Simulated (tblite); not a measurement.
# Geometry relaxation, with input and output: C$_{4}$H$_{15}$NOSi$_{3}$

The run: geometry relaxation of C$_{4}$H$_{15}$NOSi$_{3}$. Method and program: GFN2-xTB geometry optimisation, gas phase (tblite 0.8.0).

It belongs to a series of runs on one base structure; here: H on Si replaced by C2H5.

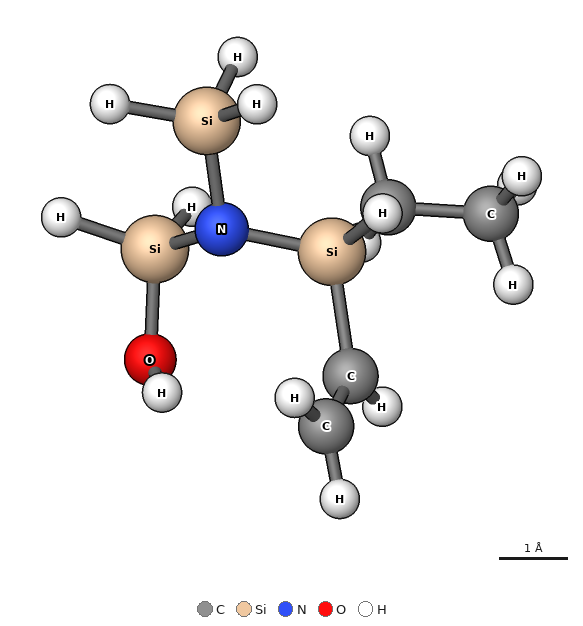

Figure 1. The structure as given in the input (ball-and-stick view, seen at a tilt).

## The input
```
{"job": {"kind": "relax", "xc": "GFN2-xTB", "basis": "xTB"}, "charge": 0, "multiplicity": 1}
C     -1.297100     2.366000     1.406000
C     -1.080700     1.685500     0.270400
Si    -0.515700    -0.087800     0.185500
C     -0.527800    -0.691400    -1.601300
C     -1.900400    -0.765500    -2.247900
N      0.905600    -0.254500     1.059200
Si     1.122800    -1.856900     1.546400
Si     2.304000     0.265800     0.276000
O      2.210800     1.903500     0.201300
H     -1.634300     3.403600     1.371600
H     -1.186000     1.922900     2.390100
H     -1.214700     2.156300    -0.682500
H     -1.589700    -0.835000     0.905400
H      0.119900    -0.053000    -2.203800
H     -0.090600    -1.693400    -1.624800
H     -1.807600    -1.139800    -3.266800
H     -2.367900     0.227800    -2.301100
H     -2.575700    -1.438900    -1.711300
H     -0.036100    -2.296500     2.369200
H      1.271400    -2.750200     0.379100
H      2.315900    -1.970700     2.419700
H      2.401000    -0.305300    -1.087600
H      3.515400    -0.065100     1.062500
H      1.645500     2.292600     0.892500
```

The first line tells a small driver script what to run in tblite; the rest is the geometry in Å.

Run on 1 CPU thread, shared host.

Launched with:
```bash
OMP_NUM_THREADS=1 python <driver script> task.json out
```

## What the program printed
```
step      E/eV     max force
  0    -773.94292    3.057
  1    -774.21395    1.112
  2    -774.26841    0.883
  3    -774.30422    0.714
  4    -774.35695    0.679
  5    -774.39711    0.580
  6    -774.41630    0.402
  7    -774.43204    0.374
  8    -774.45160    0.447
  9    -774.47591    0.577
 10    -774.49894    0.429
 11    -774.51610    0.259
 12    -774.52766    0.263
 13    -774.53694    0.301
 14    -774.54559    0.247
 15    -774.55302    0.160
 16    -774.55906    0.161
 17    -774.56378    0.171
 18    -774.56726    0.108
 19    -774.56987    0.127
 20    -774.57238    0.112
 21    -774.57503    0.126
 22    -774.57771    0.128
 23    -774.58044    0.132
 24    -774.58335    0.107
 25    -774.58627    0.127
 26    -774.58870    0.109
 27    -774.59048    0.089
 28    -774.59197    0.079
 29    -774.59364    0.107
 30    -774.59566    0.109
 31    -774.59781    0.123
 32    -774.59972    0.111
 33    -774.60138    0.116
 34    -774.60304    0.101
 35    -774.60476    0.112
 36    -774.60645    0.094
 37    -774.60814    0.092
 38    -774.60991    0.106
 39    -774.61192    0.161
 40    -774.61407    0.161
 41    -774.61587    0.092
 42    -774.61714    0.076
 43    -774.61812    0.073
 44    -774.61906    0.101
 45    -774.62008    0.087
 46    -774.62108    0.074
 47    -774.62192    0.069
 48    -774.62263    0.075
 49    -774.62332    0.087
 50    -774.62401    0.071
 51    -774.62461    0.052
 52    -774.62506    0.035
 53    -774.62538    0.039
 54    -774.62563    0.039
 55    -774.62586    0.042
 56    -774.62610    0.035
 57    -774.62633    0.033
 58    -774.62658    0.031
 59    -774.62684    0.030
 60    -774.62713    0.035
 61    -774.62748    0.039
 62    -774.62790    0.045
 63    -774.62838    0.049
 64    -774.62890    0.046
 65    -774.62946    0.053
 66    -774.63014    0.065
 67    -774.63083    0.090
 68    -774.63156    0.068
 69    -774.63216    0.052
 70    -774.63269    0.045
 71    -774.63298    0.052
 72    -774.63356    0.054
 73    -774.63392    0.045
 74    -774.63414    0.032
 75    -774.63426    0.037
 76    -774.63440    0.026
 77    -774.63477    0.042
 78    -774.63511    0.040
 79    -774.63546    0.040
 80    -774.63578    0.045
 81    -774.63620    0.049
 82    -774.63685    0.077
 83    -774.63777    0.084
 84    -774.63872    0.059
 85    -774.63955    0.061
 86    -774.64015    0.122
 87    -774.64077    0.146
 88    -774.64154    0.051
 89    -774.64221    0.044
 90    -774.64273    0.056
 91    -774.64322    0.049
 92    -774.64375    0.051
 93    -774.64443    0.051
 94    -774.64521    0.059
 95    -774.64585    0.074
 96    -774.64643    0.062
 97    -774.64700    0.052
 98    -774.64792    0.062
 99    -774.64856    0.076
100    -774.64937    0.065
101    -774.64992    0.046
102    -774.65040    0.045
103    -774.65085    0.042
104    -774.65119    0.061
105    -774.65180    0.060
106    -774.65213    0.051
107    -774.65253    0.035
108    -774.65273    0.041
109    -774.65321    0.064
110    -774.65368    0.062
111    -774.65408    0.035
112    -774.65432    0.048
113    -774.65456    0.050
114    -774.65491    0.075
115    -774.65539    0.059
116    -774.65588    0.089
117    -774.65625    0.034
118    -774.65652    0.039
119    -774.65673    0.036
120    -774.65699    0.038
121    -774.65727    0.037
122    -774.65755    0.035
123    -774.65784    0.034
124    -774.65814    0.039
125    -774.65846    0.039
126    -774.65881    0.045
127    -774.65915    0.038
128    -774.65941    0.035
129    -774.65957    0.046
130    -774.65971    0.035
131    -774.65984    0.028
132    -774.66007    0.032
133    -774.66021    0.031
134    -774.66038    0.036
135    -774.66054    0.028
136    -774.66073    0.029
137    -774.66092    0.031
138    -774.66110    0.026
139    -774.66126    0.024
140    -774.66143    0.028
141    -774.66166    0.040
142    -774.66192    0.042
143    -774.66216    0.039
144    -774.66235    0.022
145    -774.66249    0.030
146    -774.66265    0.040
147    -774.66284    0.062
148    -774.66305    0.047
149    -774.66319    0.024
150    -774.66331    0.028
151    -774.66345    0.031
152    -774.66365    0.044
153    -774.66393    0.049
154    -774.66424    0.042
155    -774.66449    0.041
156    -774.66481    0.040
157    -774.66510    0.051
158    -774.66561    0.054
159    -774.66588    0.046
160    -774.66631    0.035
161    -774.66662    0.031
162    -774.66699    0.046
163    -774.66731    0.065
164    -774.66759    0.067
165    -774.66805    0.047
166    -774.66862    0.042
167    -774.66908    0.042
168    -774.66954    0.048
169    -774.67003    0.049
170    -774.67076    0.067
171    -774.67159    0.078
172    -774.67244    0.061
173    -774.67239    0.146
174    -774.67350    0.056
175    -774.67384    0.041
176    -774.67451    0.038
177    -774.67470    0.045
178    -774.67489    0.028
179    -774.67500    0.026
180    -774.67523    0.052
181    -774.67546    0.049
182    -774.67571    0.042
183    -774.67597    0.042
184    -774.67630    0.050
185    -774.67677    0.077
186    -774.67736    0.089
187    -774.67787    0.088
188    -774.67826    0.049
189    -774.67858    0.037
190    -774.67887    0.033
191    -774.67912    0.040
192    -774.67938    0.029
193    -774.67957    0.030
194    -774.67977    0.036
195    -774.68001    0.042
196    -774.68029    0.034
197    -774.68053    0.026
198    -774.68072    0.033
199    -774.68089    0.033
200    -774.68108    0.032
201    -774.68128    0.038
202    -774.68148    0.037
203    -774.68171    0.039
204    -774.68200    0.046
205    -774.68227    0.033
206    -774.68245    0.028
207    -774.68260    0.026
208    -774.68275    0.035
209    -774.68298    0.039
210    -774.68317    0.034
211    -774.68336    0.035
212    -774.68353    0.027
213    -774.68369    0.036
214    -774.68385    0.027
215    -774.68402    0.023
216    -774.68413    0.024
217    -774.68421    0.018
218    -774.68426    0.019
219    -774.68431    0.017
220    -774.68436    0.017
221    -774.68440    0.018
222    -774.68444    0.017
223    -774.68448    0.017
224    -774.68452    0.019
225    -774.68458    0.019
226    -774.68466    0.017
227    -774.68472    0.014
228    -774.68476    0.013
229    -774.68480    0.014
230    -774.68486    0.015
231    -774.68494    0.018
232    -774.68504    0.019
233    -774.68515    0.021
234    -774.68527    0.024
235    -774.68541    0.027
236    -774.68555    0.024
237    -774.68566    0.032
238    -774.68575    0.021
239    -774.68584    0.020
240    -774.68602    0.027
241    -774.68615    0.032
242    -774.68631    0.029
243    -774.68640    0.029
244    -774.68649    0.023
245    -774.68659    0.020
246    -774.68671    0.018
247    -774.68685    0.020
248    -774.68699    0.022
249    -774.68712    0.034
250    -774.68722    0.026
251    -774.68731    0.035
252    -774.68741    0.023
253    -774.68753    0.028
254    -774.68768    0.032
255    -774.68784    0.030
256    -774.68797    0.037
257    -774.68808    0.039
258    -774.68819    0.038
259    -774.68832    0.032
260    -774.68848    0.035
261    -774.68863    0.033
262    -774.68875    0.030
263    -774.68885    0.026
264    -774.68894    0.024
265    -774.68905    0.028
266    -774.68917    0.029
267    -774.68929    0.022
268    -774.68938    0.021
269    -774.68945    0.019
270    -774.68951    0.026
271    -774.68957    0.025
272    -774.68962    0.018
273    -774.68967    0.013
274    -774.68970    0.011
275    -774.68973    0.009
```

## Trajectory as extended XYZ (Å, eV, eV/Å), 4 of the 276 frames kept, from step=0 to step=275
```
24
Properties=species:S:1:pos:R:3:forces:R:3 step=0 energy=-773.94292
C    -1.2971    2.3660    1.4060   -0.0640  -0.0470  -0.9520
C    -1.0807    1.6855    0.2704    0.0760   0.6280   1.1110
Si   -0.5157   -0.0878    0.1855   -3.0000   0.1490  -0.5700
C    -0.5278   -0.6914   -1.6013    0.1990  -0.2440  -0.1020
C    -1.9004   -0.7655   -2.2479   -0.3380   0.2200  -0.1630
N     0.9056   -0.2545    1.0592    0.4280  -0.2300   1.1000
Si    1.1228   -1.8569    1.5464    0.1880  -2.3990   1.4350
Si    2.3040    0.2658    0.2760    2.2090   1.4520  -0.9260
O     2.2108    1.9035    0.2013   -0.4640  -0.2320   0.4920
H    -1.6343    3.4036    1.3716    0.1090  -0.3190   0.1500
H    -1.1860    1.9229    2.3901    0.0380   0.0550  -0.3430
H    -1.2147    2.1563   -0.6825   -0.1630   0.4590  -0.1440
H    -1.5897   -0.8350    0.9054    0.2500  -0.0010  -0.0500
H     0.1199   -0.0530   -2.2038   -0.0210  -0.0050  -0.0930
H    -0.0906   -1.6934   -1.6248    0.0550   0.0260  -0.0660
H    -1.8076   -1.1398   -3.2668   -0.0450   0.0080  -0.0390
H    -2.3679    0.2278   -2.3011    0.1300  -0.3340   0.1110
H    -2.5757   -1.4389   -1.7113    0.2070   0.2190   0.0090
H    -0.0361   -2.2965    2.3692    0.3040   0.2370  -0.3290
H     1.2714   -2.7502    0.3791    0.0140   0.0590   0.2050
H     2.3159   -1.9707    2.4197   -0.2820   0.1300  -0.3050
H     2.4010   -0.3053   -1.0876    0.0950   0.3060   0.2920
H     3.5154   -0.0651    1.0625   -0.3640   0.0340  -0.1710
H     1.6455    2.2926    0.8925    0.4380  -0.1720  -0.6490
24
Properties=species:S:1:pos:R:3:forces:R:3 step=92 energy=-774.64375
C    -1.1270    2.2963    1.3965    0.0440   0.0010  -0.0220
C    -0.9729    1.6345    0.2591   -0.0230  -0.0040   0.0000
Si   -0.5755   -0.2126    0.1280   -0.0090  -0.0360   0.0240
C    -0.6499   -0.7092   -1.7079   -0.0120   0.0100   0.0100
C    -2.0531   -0.6098   -2.2992   -0.0040  -0.0010  -0.0030
N     0.9867   -0.5520    0.8395   -0.0060  -0.0100   0.0170
Si    1.2305   -2.0689    1.6598   -0.0020  -0.0020   0.0090
Si    2.3944    0.3981    0.4179   -0.0330  -0.0230  -0.0320
O     1.9728    1.8875   -0.0551    0.0000  -0.0170  -0.0220
H    -1.3724    3.3482    1.4290    0.0030   0.0110   0.0300
H    -1.0065    1.8085    2.3501   -0.0110  -0.0050  -0.0030
H    -1.1147    2.1800   -0.6670   -0.0070   0.0140  -0.0180
H    -1.5543   -0.9668    0.9266   -0.0110   0.0220  -0.0220
H     0.0251   -0.0746   -2.2861    0.0100  -0.0240  -0.0010
H    -0.2868   -1.7323   -1.8206   -0.0040   0.0180  -0.0130
H    -2.0610   -0.8980   -3.3495    0.0320  -0.0020  -0.0060
H    -2.4328    0.4070   -2.2278    0.0140   0.0030   0.0220
H    -2.7429   -1.2613   -1.7679    0.0200   0.0020   0.0290
H     0.0310   -2.3391    2.4519   -0.0020   0.0120   0.0040
H     1.4372   -3.1522    0.6916    0.0230   0.0050  -0.0070
H     2.3967   -1.9301    2.5292   -0.0060   0.0010  -0.0260
H     3.0825   -0.1615   -0.7435    0.0040   0.0170   0.0100
H     3.2359    0.4609    1.6111   -0.0260   0.0190   0.0010
H     1.1451    2.2673    0.2420    0.0050  -0.0110   0.0200
24
Properties=species:S:1:pos:R:3:forces:R:3 step=183 energy=-774.67597
C    -0.7522    2.2642    1.4560   -0.0070   0.0100   0.0070
C    -1.1588    1.5388    0.4249    0.0230   0.0020  -0.0040
Si   -0.6729   -0.2684    0.1367   -0.0080   0.0050  -0.0010
C    -0.6249   -0.6686   -1.7217   -0.0110  -0.0030   0.0070
C    -1.9874   -0.5538   -2.3954   -0.0060   0.0080  -0.0070
N     0.8860   -0.5732    0.8627   -0.0220  -0.0060   0.0100
Si    1.1855   -2.0710    1.6906    0.0050  -0.0060   0.0030
Si    2.2528    0.4461    0.4843   -0.0110   0.0020   0.0270
O     1.8157    1.7002   -0.4411    0.0190   0.0080  -0.0120
H    -1.0547    3.2898    1.6112   -0.0040   0.0170  -0.0070
H    -0.0897    1.8512    2.2003   -0.0060  -0.0140  -0.0130
H    -1.8252    2.0006   -0.2944   -0.0250  -0.0070   0.0070
H    -1.6534   -1.1231    0.8267    0.0110   0.0090  -0.0130
H     0.0888   -0.0202   -2.2337   -0.0140  -0.0040   0.0130
H    -0.2538   -1.6879   -1.8446   -0.0080   0.0020  -0.0020
H    -1.9430   -0.9083   -3.4236   -0.0180   0.0120  -0.0190
H    -2.3292    0.4780   -2.4077    0.0160   0.0260   0.0040
H    -2.7315   -1.1408   -1.8621    0.0160  -0.0380  -0.0090
H    -0.0283   -2.4118    2.4300    0.0020  -0.0020   0.0110
H     1.5068   -3.1287    0.7256    0.0100  -0.0120   0.0060
H     2.3106   -1.8553    2.5966    0.0150   0.0010   0.0090
H     3.2260   -0.2284   -0.3619    0.0170  -0.0130  -0.0150
H     2.7947    0.8967    1.7685    0.0010   0.0020  -0.0120
H     1.0263    2.1938   -0.2205    0.0030   0.0020   0.0110
24
Properties=species:S:1:pos:R:3:forces:R:3 step=275 energy=-774.68973
C    -0.7446    2.1754    1.4532    0.0030  -0.0010   0.0010
C    -1.2861    1.3899    0.5348   -0.0020   0.0020  -0.0010
Si   -0.6791   -0.3532    0.1099    0.0050   0.0020  -0.0020
C    -0.5840   -0.5679   -1.7782   -0.0020   0.0020   0.0000
C    -1.9393   -0.4260   -2.4609    0.0020  -0.0010   0.0000
N     0.8812   -0.6143    0.8538    0.0030  -0.0050   0.0000
Si    1.1633   -1.9550    1.9235   -0.0010   0.0000   0.0010
Si    2.2546    0.3254    0.3261   -0.0070   0.0020  -0.0040
O     1.7885    1.5982   -0.5620   -0.0050   0.0040   0.0010
H    -1.1211    3.1617    1.6838   -0.0040   0.0020  -0.0050
H     0.1087    1.8490    2.0274    0.0040  -0.0040   0.0040
H    -2.1513    1.7568   -0.0055   -0.0030   0.0010  -0.0010
H    -1.6139   -1.3304    0.6874   -0.0020  -0.0030   0.0020
H     0.1098    0.1586   -2.2030    0.0060  -0.0020   0.0050
H    -0.1737   -1.5534   -2.0053   -0.0030   0.0030   0.0000
H    -1.8555   -0.5829   -3.5351    0.0040  -0.0040  -0.0070
H    -2.3513    0.5667   -2.2972   -0.0010   0.0050   0.0020
H    -2.6449   -1.1525   -2.0648   -0.0050  -0.0030   0.0030
H    -0.0700   -2.1795    2.6749    0.0010   0.0000   0.0030
H     1.5305   -3.1512    1.1571   -0.0010   0.0010  -0.0050
H     2.2579   -1.5901    2.8216   -0.0010   0.0040   0.0000
H     3.0984   -0.4078   -0.6085    0.0030   0.0010   0.0020
H     2.9512    0.7643    1.5362    0.0020  -0.0020   0.0000
H     1.0588    2.1379   -0.2615    0.0030  -0.0030  -0.0010
```

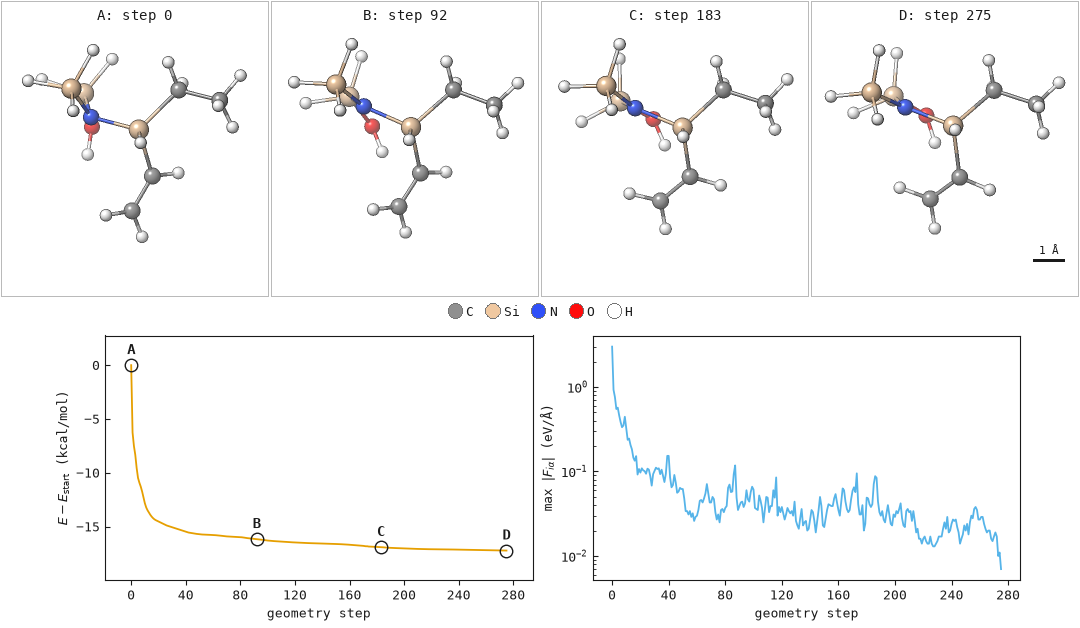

Figure 2. Frames of the relaxation (ball-and-stick view, seen at a tilt) above the curves, on which the letters mark them (steps are counted from 0).

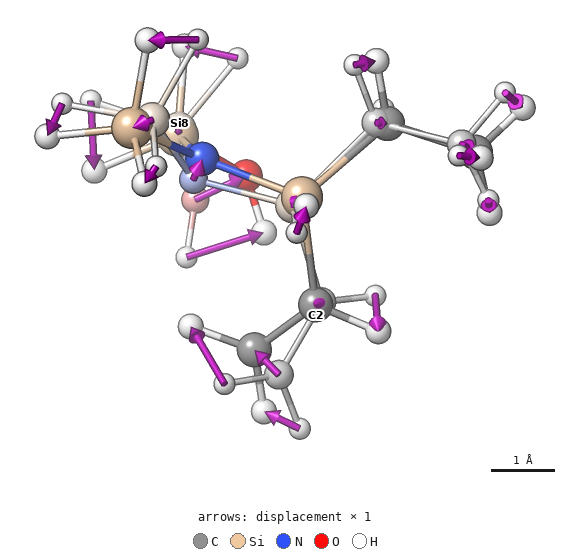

Figure 3. Start (faint) and end (solid) with the displacements as pink arrows, at true length (ball-and-stick view, seen at a tilt). The two geometries are laid on each other by the best rigid fit. The atom that moves furthest after the best rigid fit is H11 (1.34 Å). Largest moves by element: H 1.34 Å, O 0.91 Å, C 0.58 Å, N 0.41 Å, Si 0.40 Å. Among the contacts that change: Si3–N6 1.677 → 1.748 Å, N6–Si8 1.685 → 1.746 Å, N6–Si7 1.689 → 1.738 Å, C2–Si3 1.863 → 1.894 Å. Among the angles that change: Si3–N6–Si7 110.7° → 121.5°, Si7–N6–Si8 108.7° → 118.3°, O9–Si8–H22 110.3° → 102.1°. The energy falls by 17.2 kcal/mol in 275 geometry steps. The largest force component goes from 3 to 0.007 eV/Å. (Atoms are counted from 1 in the order of the input.)

## Results in brief

```csv
quantity,value
outcome,converged
total energy,−774.6897 eV
wall time,3.5 s
peak memory,0.18 GiB
```

Hardware: one thread of Arm Neoverse V1. The machine was shared with other jobs.
